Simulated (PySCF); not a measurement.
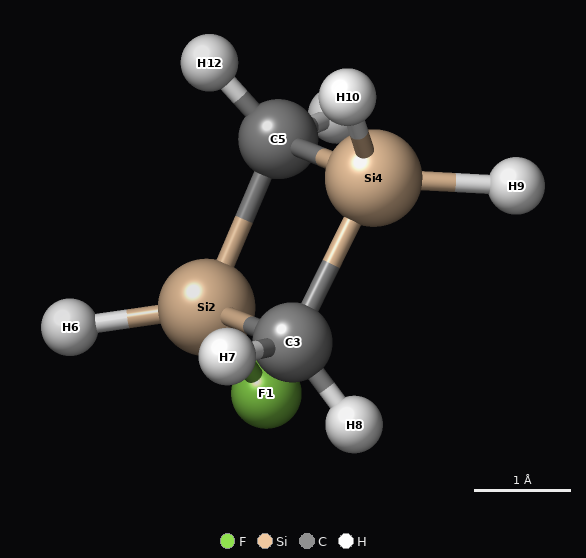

The starting structure (ball-and-stick view, seen at a tilt; atoms are numbered from 1 in the order of the input). Bond lengths as drawn: C–H 1.07 to 1.10 Å, C–Si 1.89 to 1.92 Å, F–Si 1.63 Å and H–Si 1.45 to 1.50 Å.

**C2H7FSi2: geometry relaxation**

System: C2H7FSi2.
Method: PBE0-D3(BJ)/def2-SVP geometry optimisation, gas phase (PySCF 2.14.0).

### Input file
```
{"job": {"xc": "PBE0", "basis": "def2-SVP", "d3": "d3bj", "grid": 1, "shake": 0.01, "kind": "geom"}, "charge": 0, "multiplicity": 1}
F      1.598310    -0.713820     1.858510
Si     1.176240    -0.599160     0.283910
C     -0.631780    -1.188030     0.003220
Si    -1.183250     0.615230    -0.305210
C      0.615840     1.165940    -0.173160
H      2.297920    -1.228120    -0.384730
H     -0.732500    -1.852750    -0.837220
H     -1.045320    -1.678050     0.862210
H     -2.088420     1.148850     0.767950
H     -1.819670     0.827410    -1.609990
H      0.810570     1.917740     0.608620
H      1.041750     1.556500    -1.083150
```

The first line tells a small driver script what to run in PySCF; the rest is the geometry in Å.

Launch command:
```bash
OMP_NUM_THREADS=1 python <driver script> task.json out
```

### What the program printed
```
step   0  E = -758.56623761  max force = 0.030867
step   1  E = -758.56877631  max force = 0.018172
step   2  E = -758.57146184  max force = 0.007251
step   3  E = -758.57185401  max force = 0.000996
step   4  E = -758.57188195  max force = 0.000435
step   5  E = -758.57189632  max force = 0.000446
optimisation converged
```

### Trajectory as extended XYZ (Å, eV, eV/Å), 6 frames, from step=0 to step=5
```
12
Properties=species:S:1:pos:R:3:forces:R:3 step=0 energy=-20641.63871
F     1.5983   -0.7138    1.8585   -0.1323   0.0886   0.0272
Si    1.1762   -0.5992    0.2839   -1.5873   0.6754   0.4634
C    -0.6318   -1.1880    0.0032    0.9800   0.6833  -0.0199
Si   -1.1832    0.6152   -0.3052    0.2178  -0.5802   0.6091
C     0.6158    1.1659   -0.1732    0.3732   0.0924   0.7711
H     2.2979   -1.2281   -0.3847    0.4875  -0.2950  -0.6451
H    -0.7325   -1.8527   -0.8372   -0.1962  -0.5639  -0.7569
H    -1.0453   -1.6781    0.8622   -0.4872  -0.5133   0.8523
H    -2.0884    1.1488    0.7680    0.1275  -0.0091  -0.0847
H    -1.8197    0.8274   -1.6100   -0.1827   0.1131  -0.4805
H     0.8106    1.9177    0.6086    0.0612  -0.0022   0.0400
H     1.0417    1.5565   -1.0832    0.3386   0.3110  -0.7759
12
Properties=species:S:1:pos:R:3:forces:R:3 step=1 energy=-20641.70779
F     1.2587    0.1931    2.1640    0.1177  -0.0043   0.3623
Si    1.1576   -0.0901    0.5766    0.2585  -0.6097  -0.9345
C    -0.1930   -1.3593    0.1660   -0.0668  -0.2247   0.0743
Si   -1.1760    0.0972   -0.5265   -0.4872   0.6052   0.0503
C     0.2920    1.3112   -0.3081   -0.1569   0.0406   0.0686
H     2.4671   -0.5129   -0.0033    0.1835   0.1641   0.2850
H     0.0268   -2.1279   -0.6056    0.2483   0.2653   0.2768
H    -0.6170   -1.8827    1.0418   -0.0887   0.1216  -0.1405
H    -2.3295    0.4771    0.3503    0.0184  -0.0191  -0.0165
H    -1.6699    0.0338   -1.9317    0.0322  -0.2012  -0.0860
H     0.1004    2.1978    0.3147   -0.0879  -0.0049   0.0100
H     0.7574    1.6574   -1.2460    0.0288  -0.1329   0.0502
12
Properties=species:S:1:pos:R:3:forces:R:3 step=2 energy=-20641.78087
F     1.2988    0.1558    2.1526    0.0904   0.0149   0.1642
Si    1.1780   -0.1094    0.5551   -0.0949  -0.2553  -0.3728
C    -0.2030   -1.3434    0.1681   -0.0648   0.0049   0.0188
Si   -1.2025    0.1183   -0.5336   -0.0506   0.2196   0.0730
C     0.2830    1.3057   -0.3014   -0.0766   0.0056   0.0295
H     2.5174   -0.4955    0.0189    0.0427   0.0956   0.1193
H     0.0488   -2.1070   -0.5853    0.0954   0.0057   0.0306
H    -0.6443   -1.8557    1.0372   -0.0158   0.0158  -0.0156
H    -2.3610    0.4944    0.3352    0.0133  -0.0154  -0.0173
H    -1.6818   -0.0048   -1.9445    0.0446  -0.0810   0.0001
H     0.0856    2.1893    0.3249    0.0112  -0.0014   0.0006
H     0.7556    1.6470   -1.2351    0.0052  -0.0091  -0.0303
12
Properties=species:S:1:pos:R:3:forces:R:3 step=3 energy=-20641.79154
F     1.3205    0.1403    2.1449    0.0213   0.0067   0.0204
Si    1.1771   -0.1207    0.5425   -0.0512  -0.0285  -0.0032
C    -0.2127   -1.3402    0.1688   -0.0332   0.0265  -0.0144
Si   -1.2099    0.1298   -0.5320    0.0229   0.0357   0.0156
C     0.2791    1.3059   -0.3003   -0.0210  -0.0115  -0.0138
H     2.5319   -0.4763    0.0306    0.0119   0.0186   0.0048
H     0.0555   -2.1041   -0.5775    0.0001  -0.0218  -0.0159
H    -0.6586   -1.8489    1.0366    0.0197  -0.0056   0.0158
H    -2.3720    0.5032    0.3295   -0.0068  -0.0069  -0.0007
H    -1.6758   -0.0279   -1.9437    0.0218  -0.0161  -0.0032
H     0.0876    2.1891    0.3283    0.0322  -0.0027   0.0060
H     0.7520    1.6446   -1.2357   -0.0177   0.0056  -0.0113
12
Properties=species:S:1:pos:R:3:forces:R:3 step=4 energy=-20641.79230
F     1.3265    0.1399    2.1437   -0.0004   0.0006  -0.0092
Si    1.1755   -0.1224    0.5413   -0.0046  -0.0003   0.0224
C    -0.2160   -1.3397    0.1699   -0.0100   0.0095  -0.0112
Si   -1.2110    0.1320   -0.5306    0.0037   0.0083   0.0119
C     0.2784    1.3057   -0.3006   -0.0123  -0.0075  -0.0097
H     2.5324   -0.4712    0.0296    0.0023   0.0019  -0.0039
H     0.0520   -2.1044   -0.5766   -0.0108  -0.0067  -0.0035
H    -0.6586   -1.8482    1.0395    0.0153  -0.0030   0.0106
H    -2.3754    0.5038    0.3286   -0.0061  -0.0032  -0.0052
H    -1.6711   -0.0334   -1.9432    0.0146  -0.0032  -0.0027
H     0.0936    2.1894    0.3290    0.0198   0.0007   0.0053
H     0.7482    1.6431   -1.2382   -0.0115   0.0029  -0.0049
12
Properties=species:S:1:pos:R:3:forces:R:3 step=5 energy=-20641.79270
F     1.3326    0.1409    2.1413   -0.0109  -0.0016  -0.0140
Si    1.1751   -0.1232    0.5396    0.0230   0.0099   0.0083
C    -0.2187   -1.3388    0.1726    0.0065  -0.0030  -0.0041
Si   -1.2123    0.1335   -0.5284   -0.0112  -0.0074   0.0146
C     0.2775    1.3054   -0.3012   -0.0016   0.0000   0.0002
H     2.5318   -0.4694    0.0250   -0.0031  -0.0065  -0.0036
H     0.0460   -2.1048   -0.5743   -0.0120   0.0014   0.0042
H    -0.6559   -1.8469    1.0455    0.0060   0.0023   0.0042
H    -2.3800    0.5041    0.3268   -0.0056   0.0007  -0.0081
H    -1.6653   -0.0374   -1.9426    0.0075   0.0031  -0.0026
H     0.1009    2.1900    0.3295    0.0052   0.0003   0.0023
H     0.7428    1.6414   -1.2416   -0.0037   0.0010  -0.0015
```

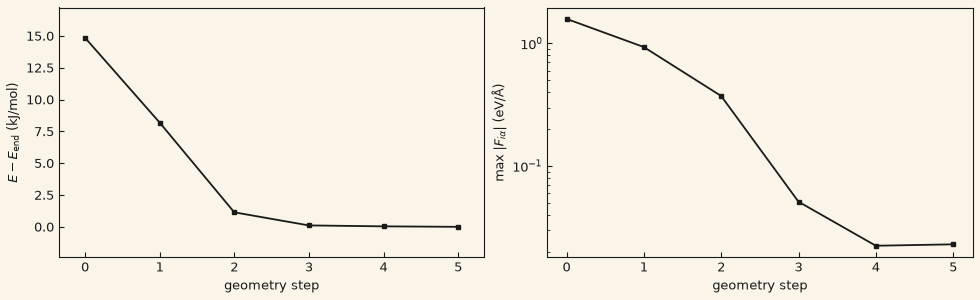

Progress of the relaxation, step by step (steps are counted from 0).

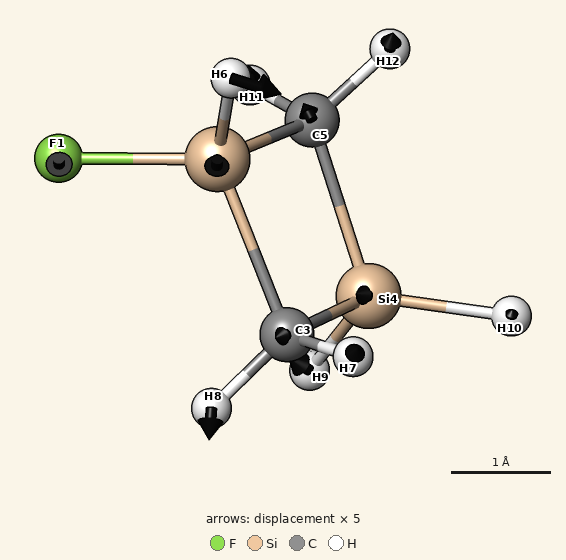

The starting structure with the displacements as black arrows, magnified 5 times (ball-and-stick view, seen at a tilt). The two geometries are laid on each other by the best rigid fit. The energy falls by 14.9 kJ/mol in 5 geometry steps. The largest force component goes from 1.6 to 0.023 eV/Å. The largest move after the best rigid fit is that of H6, 0.11 Å. Largest moves by element: H 0.11 Å, F 0.08 Å, Si 0.07 Å, C 0.04 Å. Among the contacts that change: Si2–H6 1.449 → 1.492 Å, Si2–C3 1.922 → 1.885 Å, C3–H8 1.072 → 1.101 Å, Si4–H10 1.467 → 1.495 Å. Among the angles that change: C3–Si2–H6 121.8° → 117.1°, C3–Si2–C5 88.4° → 92.9°, F1–Si2–H6 102.4° → 106.8°. (Atoms are counted from 1 in the order of the input.)

### Key numbers

| quantity | value |
| --- | --- |
| outcome | converged |
| total energy | −758.571896 hartree |
| dipole moment | 1.53 D |
| point group | Cs |
| hardware | 1 CPU thread, shared host |
| wall time | 31 s |
| peak memory | 0.48 GiB |

Hardware used: one thread of Arm Neoverse V1. The machine was shared with other jobs.
